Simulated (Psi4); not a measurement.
## C₂H₆B (charge −1): energy and gradient calculation

- system: C₂H₆B, charge −1
- method: HF/3-21G, RHF (Psi4 1.11)

The geometry is that of the parent species in another charge or spin state. The geometry comes from this level: PBE0-D4/def2-TZVP.

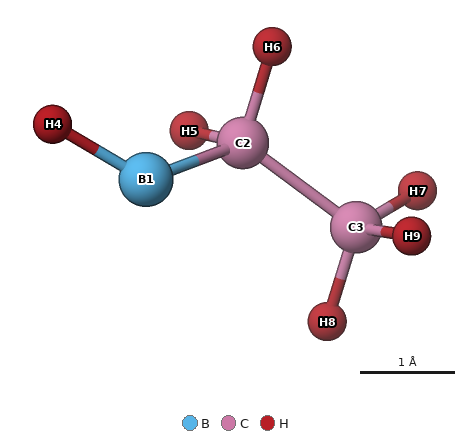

Figure 1. The input geometry (ball-and-stick view, seen at a tilt; atoms are numbered from 1 in the order of the input). Bond lengths as drawn: B–C 1.54 Å, B–H 1.20 Å, C–C 1.52 Å and C–H 1.09 to 1.10 Å.

Results in brief:

```csv
quantity,value
outcome,converged
total energy,−103.155118 hartree
basis functions,39
largest force,4.409 eV/Å
HOMO,1.80 eV
LUMO,10.34 eV
hardware,"1 thread of Intel Xeon (Granite Rapids), 64 GiB of memory available, shared host"
wall time,1.4 s
peak memory,0.18 GiB
```

Remarks:

Also noted for this run: unbound anion.

The input (calc.py):
```python
import psi4

psi4.set_memory('1600 MB')
psi4.set_num_threads(1)
psi4.set_output_file('output.dat', False)

geom = psi4.geometry("""
-1 1
B     -1.415300     0.517300    -0.623600
C      0.077500     0.346900    -0.300600
C      0.504700    -0.731500     0.688600
H     -1.915600     1.307200    -1.370300
H      0.580700     0.211000    -1.273200
H      0.428600     1.341200     0.024500
H      1.588300    -0.746200     0.828800
H      0.197300    -1.721000     0.344100
H      0.042200    -0.571000     1.664600
symmetry c1
""")

psi4.set_options({
    'basis': '3-21G',
    'puream': True,
    'e_convergence': 1e-09,
    'd_convergence': 1e-08,
    'scf_type': 'pk',
})

E, wfn = psi4.gradient('scf', return_wfn=True)
psi4.oeprop(wfn, 'LOWDIN_CHARGES', 'WIBERG_LOWDIN_INDICES', 'QUADRUPOLE')
print('gradient / Eh bohr^-1')
print(E.np.round(6))
print(f'energy = {wfn.energy():.10f} Eh')
for k, v in sorted(psi4.core.scalar_variables().items()):
    print(f'{k:45s} {v:18.10f}')
```

Command:
```bash
python calc.py
```

Output:
```
Psi4 1.11 release

gradient() will perform analytic gradient computation.

   => Loading Basis Set <=

    Name: 3-21G
    Role: ORBITAL
    Keyword: BASIS

         ---------------------------------------------------------
                                   SCF
                              RHF Reference
                        1 Threads,   1525 MiB Core
         ---------------------------------------------------------

  ==> Geometry <==

    Molecular point group: c1
    Full point group: C1

    Geometry (in Angstrom), charge = -1, multiplicity = 1:

       Center              X                  Y                   Z               Mass
    ------------   -----------------  -----------------  -----------------  -----------------
         B           -1.228571838713     0.495385810924    -0.575149574452    11.009305360000
         C            0.264228161287     0.324985810924    -0.252149574452    12.000000000000
         C            0.691428161287    -0.753414189076     0.737050425548    12.000000000000
         H           -1.728871838713     1.285285810924    -1.321849574452     1.007825032230
         H            0.767428161287     0.189085810924    -1.224749574452     1.007825032230
         H            0.615328161287     1.319285810924     0.072950425548     1.007825032230
         H            1.775028161287    -0.768114189076     0.877250425548     1.007825032230
         H            0.384028161287    -1.742914189076     0.392550425548     1.007825032230
         H            0.228928161287    -0.592914189076     1.713050425548     1.007825032230

  Running in c1 symmetry.

  Rotational constants: A =      1.36494  B =      0.29265  C =      0.26410 [cm^-1]
  Rotational constants: A =  40919.81819  B =   8773.41263  C =   7917.37755 [MHz]
  Nuclear repulsion =   63.154065235926765

  Charge       = -1
  Multiplicity = 1
  Electrons    = 24
  Nalpha       = 12
  Nbeta        = 12

  ==> Algorithm <==

  SCF Algorithm Type is PK.
  DIIS enabled.
  MOM disabled.
  Fractional occupation disabled.
  Guess Type is SAD.
  Energy threshold   = 1.00e-09
  Density threshold  = 1.00e-08
  Integral threshold = 1.00e-12

  ==> Primary Basis <==

  Basis Set: 3-21G
    Blend: 3-21G
    Number of shells: 27
    Number of basis functions: 39
    Number of Cartesian functions: 39
    Spherical Harmonics?: true
    Max angular momentum: 1

  ==> Integral Setup <==

  Using in-core PK algorithm.
   Calculation information:
      Number of atoms:                   9
      Number of AO shells:              27
      Number of primitives:             45
      Number of atomic orbitals:        39
      Number of basis functions:        39

      Integral cutoff                 1.00e-12
      Number of threads:                 1

  Performing in-core PK
  Using 609180 doubles for integral storage.
  We computed 69198 shell quartets total.
  Whereas there are 71631 unique shell quartets.

  ==> DiskJK: Disk-Based J/K Matrices <==

    J tasked:                  Yes
    K tasked:                  Yes
    wK tasked:                  No
    Memory [MiB]:             1144
    Schwarz Cutoff:          1E-12

  Minimum eigenvalue in the overlap matrix is 1.7637841158E-02.
  Reciprocal condition number of the overlap matrix is 3.8199970965E-03.
    Using symmetric orthogonalization.

  ==> Pre-Iterations <==

  SCF Guess: Superposition of Atomic Densities via on-the-fly atomic UHF (no occupation information).

   -------------------------
    Irrep   Nso     Nmo
   -------------------------
     A         39      39
   -------------------------
    Total      39      39
   -------------------------

  ==> Iterations <==

                        Total Energy        Delta E     RMS |[F,P]|

   @RHF iter SAD:  -102.37188574458742   -1.02372e+02   0.00000e+00
   @RHF iter   1:  -103.04369921309060   -6.71813e-01   9.95066e-03 DIIS/ADIIS
   @RHF iter   2:  -103.14183979895049   -9.81406e-02   3.91864e-03 DIIS/ADIIS
   @RHF iter   3:  -103.15427103739164   -1.24312e-02   6.62932e-04 DIIS/ADIIS
   @RHF iter   4:  -103.15505008876957   -7.79051e-04   1.96809e-04 DIIS/ADIIS
   @RHF iter   5:  -103.15511345245916   -6.33637e-05   3.38989e-05 DIIS
   @RHF iter   6:  -103.15511760843232   -4.15597e-06   8.98470e-06 DIIS
   @RHF iter   7:  -103.15511800733725   -3.98905e-07   1.74296e-06 DIIS
   @RHF iter   8:  -103.15511802142035   -1.40831e-08   3.06062e-07 DIIS
   @RHF iter   9:  -103.15511802165847   -2.38117e-10   8.99810e-08 DIIS
   @RHF iter  10:  -103.15511802167335   -1.48788e-11   2.06247e-08 DIIS
   @RHF iter  11:  -103.15511802167455   -1.20792e-12   4.21843e-09 DIIS
  Energy and wave function converged.

  ==> Post-Iterations <==

    Orbital Energies [Eh]
    ---------------------

    Doubly Occupied:

       1A    -10.969874     2A    -10.933001     3A     -7.232351
       4A     -0.823111     5A     -0.653030     6A     -0.404601
       7A     -0.403929     8A     -0.354580     9A     -0.298189
      10A     -0.289322    11A     -0.213940    12A      0.066094

    Virtual:

      13A      0.379859    14A      0.459041    15A      0.504469
      16A      0.504698    17A      0.516619    18A      0.559095
      19A      0.595069    20A      0.669757    21A      0.674854
      22A      0.934740    23A      1.002856    24A      1.012983
      25A      1.101225    26A      1.120497    27A      1.217635
      28A      1.329050    29A      1.379747    30A      1.394485
      31A      1.451044    32A      1.539232    33A      1.542401
      34A      1.547511    35A      1.564988    36A      1.612187
      37A      1.712602    38A      2.191049    39A      2.563920

    Final Occupation by Irrep:
              A
    DOCC [    12 ]
    NA   [    12 ]
    NB   [    12 ]

  @RHF Final Energy:  -103.15511802167455

   => Energetics <=

    Nuclear Repulsion Energy =             63.1540652359267654
    One-Electron Energy =                -267.5986977243464935
    Two-Electron Energy =                 101.2895144667451746
    Total Energy =                       -103.1551180216745536

Computation Completed

Properties will be evaluated at   0.000000,   0.000000,   0.000000 [a0]

Properties computed using the SCF density matrix

 Multipole Moments:

 ------------------------------------------------------------------------------------
     Multipole            Electronic (a.u.)      Nuclear  (a.u.)        Total (a.u.)
 ------------------------------------------------------------------------------------

 L = 1.  Multiply by 2.5417464519 to convert [e a0] to [Debye]
 Dipole X            :         -0.5693087            3.0858239            2.5165152
 Dipole Y            :          0.5222834           -0.7633102           -0.2410268
 Dipole Z            :         -0.5218545            1.0258563            0.5040018
 Magnitude           :                                                    2.5777821

 ------------------------------------------------------------------------------------

	total time  =          0 seconds =       0.00 minutes

         ------------------------------------------------------------
                                   SCF GRAD
         ------------------------------------------------------------

  ==> Geometry <==

    Molecular point group: c1
    Full point group: C1

    Geometry (in Angstrom), charge = -1, multiplicity = 1:

       Center              X                  Y                   Z               Mass
    ------------   -----------------  -----------------  -----------------  -----------------
         B           -1.228571838713     0.495385810924    -0.575149574452    11.009305360000
         C            0.264228161287     0.324985810924    -0.252149574452    12.000000000000
         C            0.691428161287    -0.753414189076     0.737050425548    12.000000000000
         H           -1.728871838713     1.285285810924    -1.321849574452     1.007825032230
         H            0.767428161287     0.189085810924    -1.224749574452     1.007825032230
         H            0.615328161287     1.319285810924     0.072950425548     1.007825032230
         H            1.775028161287    -0.768114189076     0.877250425548     1.007825032230
         H            0.384028161287    -1.742914189076     0.392550425548     1.007825032230
         H            0.228928161287    -0.592914189076     1.713050425548     1.007825032230

  Nuclear repulsion =   63.154065235926765

  ==> Basis Set <==

  Basis Set: 3-21G
    Blend: 3-21G
    Number of shells: 27
    Number of basis functions: 39
    Number of Cartesian functions: 39
    Spherical Harmonics?: true
    Max angular momentum: 1

  ==> DirectJKGrad: Integral-Direct SCF Gradients <==

    Gradient:                    1
    J tasked:                  Yes
    K tasked:                  Yes
    wK tasked:                  No
    Integrals threads:           1
    Schwarz Cutoff:          1E-12

  -Total Gradient:
     Atom            X                  Y                   Z
    ------   -----------------  -----------------  -----------------
       1        0.069565227349     0.041527990450    -0.028054252832
       2       -0.031008713329    -0.033399507330     0.025503321482
       3       -0.002713793636     0.009544261325    -0.008656066699
       4       -0.018339080915    -0.021499753062     0.016592694954
       5       -0.008826575030     0.005867909848    -0.003264174472
       6       -0.008445439515     0.003031562765    -0.006524254264
       7       -0.002190654902     0.000485030367    -0.000660237025
       8        0.001298108574    -0.005198469972    -0.000239992401
       9        0.000660921404    -0.000359024391     0.005302961256

	total time  =          0 seconds =       0.00 minutes

Properties will be evaluated at   0.000000,   0.000000,   0.000000 [a0]
OEProp: No title given, name of density matrix used for the following properties is 'SCF density'

 Multipole Moments:

 ------------------------------------------------------------------------------------
     Multipole            Electronic (a.u.)      Nuclear  (a.u.)        Total (a.u.)
 ------------------------------------------------------------------------------------

 L = 1.  Multiply by 2.5417464519 to convert [e a0] to [Debye]
 Dipole X            :         -0.5693087            3.0858239            2.5165152
 Dipole Y            :          0.5222834           -0.7633102           -0.2410268
 Dipole Z            :         -0.5218545            1.0258563            0.5040018
 Magnitude           :                                                    2.5777821

 L = 2.  Multiply by 1.3450342976 to convert [e a0^2] to [Debye ang]
 Quadrupole XX       :        -94.8957275           64.7843427          -30.1113848
 Quadrupole XY       :         33.4327038          -32.4507366            0.9819672
 Quadrupole XZ       :        -36.9235801           34.5727893           -2.3507908
 Quadrupole YY       :        -64.8279626           45.2598629          -19.5680997
 Quadrupole YZ       :         35.8514492          -33.7683365            2.0831127
 Quadrupole ZZ       :        -63.7006464           44.3017271          -19.3989193
 Traceless XX        :        -20.4209487           13.3356985           -7.0852502
 Traceless YY        :          9.6468162           -6.1887813            3.4580349
 Traceless ZZ        :         10.7741324           -7.1469172            3.6272153

 ------------------------------------------------------------------------------------
  Lowdin Charges: (a.u.)
   Center  Symbol    Alpha    Beta     Spin     Total
       1     B     2.81658  2.81658  0.00000 -0.63316
       2     C     3.13894  3.13894  0.00000 -0.27788
       3     C     3.11941  3.11941  0.00000 -0.23882
       4     H     0.55455  0.55455  0.00000 -0.10909
       5     H     0.47521  0.47521  0.00000  0.04958
       6     H     0.47518  0.47518  0.00000  0.04964
       7     H     0.48773  0.48773  0.00000  0.02454
       8     H     0.46621  0.46621  0.00000  0.06757
       9     H     0.46620  0.46620  0.00000  0.06760

  Total alpha = 12.00000, Total beta = 12.00000, Total charge = -1.00000

  Wiberg Bond Indices using Orthogonal Lowdin Orbitals:

  Irrep: 1 Size: 9 x 9

                 1                   2                   3                   4                   5

    1     0.00000000000000     1.11091958736719     0.06692780415349     0.98011615575892     0.06420275051627
    2     1.11091958736719     0.00000000000000     1.04198828909949     0.01388019770449     0.91492006626918
    3     0.06692780415349     1.04198828909949     0.00000000000000     0.01190433380052     0.01155825038850
    4     0.98011615575892     0.01388019770449     0.01190433380052     0.00000000000000     0.00133281856183
    5     0.06420275051627     0.91492006626918     0.01155825038850     0.00133281856183     0.00000000000000
    6     0.06422210210598     0.91490647787545     0.01155401357688     0.00133147638425     0.00779521598304
    7     0.01880753023068     0.01293533082450     0.96918907277503     0.00108239551657     0.00176332369502
    8     0.01096788099571     0.01221965090299     0.96663058826659     0.00011558796983     0.00179135624701
    9     0.01099004359477     0.01222106896638     0.96661564636631     0.00011598819268     0.01294799463211

                 6                   7                   8                   9

    1     0.06422210210598     0.01880753023068     0.01096788099571     0.01099004359477
    2     0.91490647787545     0.01293533082450     0.01221965090299     0.01222106896638
    3     0.01155401357688     0.96918907277503     0.96663058826659     0.96661564636631
    4     0.00133147638425     0.00108239551657     0.00011558796983     0.00011598819268
    5     0.00779521598304     0.00176332369502     0.00179135624701     0.01294799463211
    6     0.00000000000000     0.00176599338359     0.01294488247322     0.00178922866678
    7     0.00176599338359     0.00000000000000     0.00666171735259     0.00666255232332
    8     0.01294488247322     0.00666171735259     0.00000000000000     0.00690109729219
    9     0.00178922866678     0.00666255232332     0.00690109729219     0.00000000000000

  Atomic Valences:

 #  #
 Irrep: 1
      1:    2.327153854723011
      2:    4.033990669009665
      3:    4.046367998426809
      4:    1.009878953889089
      5:    1.016311776292955
      6:    1.016309390449191
      7:    1.018867916101310
      8:    1.018232761500131
      9:    1.018243620034541
```

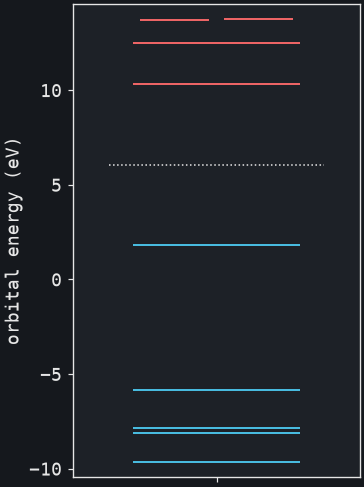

Figure 2. Orbital energies near the frontier; the dotted line parts filled from empty levels, and levels within 0.02 eV of each other stand side by side. Highest filled 1.80 eV, lowest empty 10.34 eV, 8.54 eV apart.

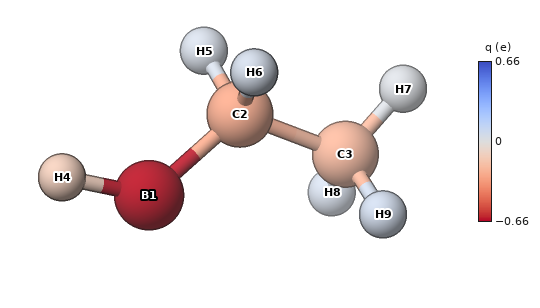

Figure 3. Löwdin charges, as the colour of each atom (ball-and-stick view, seen at a tilt; atoms are numbered from 1 in the order of the input). By element: B −0.63, C −0.28 to −0.24 and H −0.11 to +0.07 e.
